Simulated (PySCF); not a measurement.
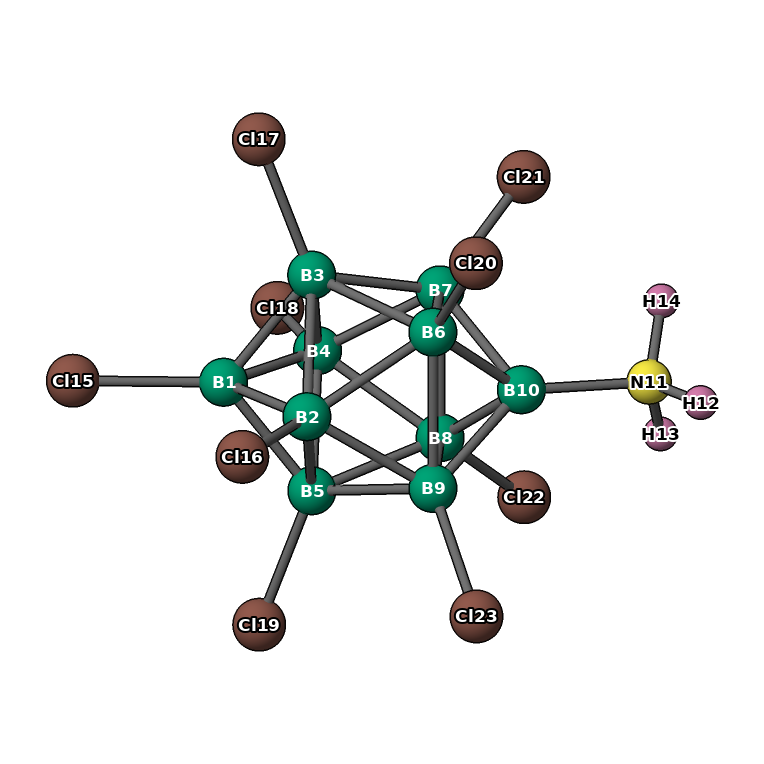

The questions are on isotropic NMR shieldings of the B atoms. The species has charge −1 and is a spin singlet. The geometry was computed by an optimisation with GFN2-xTB. No frequency run is at hand to confirm it as a minimum. Properties computed with GIAO B97-D/pcSseg-1 NMR shielding, non-relativistic, gas phase (PySCF 2.14.0).

**Which B atom is the most shielded (lowest chemical shift)?**

B10 (119.9 ppm).

**Which B atom is the least shielded (highest chemical shift)?**

B1 (93.9 ppm).

**How wide is the range of B shifts?**

26.0 ppm.

List the isotropic NMR shieldings of the B atoms.

| atom | σ (ppm) |
| --- | --- |
| B1 | 93.9 |
| B2 | 106.4 |
| B3 | 107.5 |
| B4 | 109.0 |
| B5 | 107.5 |
| B6 | 106.1 |
| B7 | 109.4 |
| B8 | 109.4 |
| B9 | 106.2 |
| B10 | 119.9 |

The geometry is semi-empirical. Around B such bond lengths and angles can be off by a tenth of an ångström or more and by several degrees, and values that hang on the shape move with them.

Timing: the B97-D/pcSseg-1 NMR shielding run behind this (23 atoms in its input) needed 86 s of wall time on one thread of Arm Neoverse N1, with a peak memory of 0.6 GiB. The host was shared with other jobs.
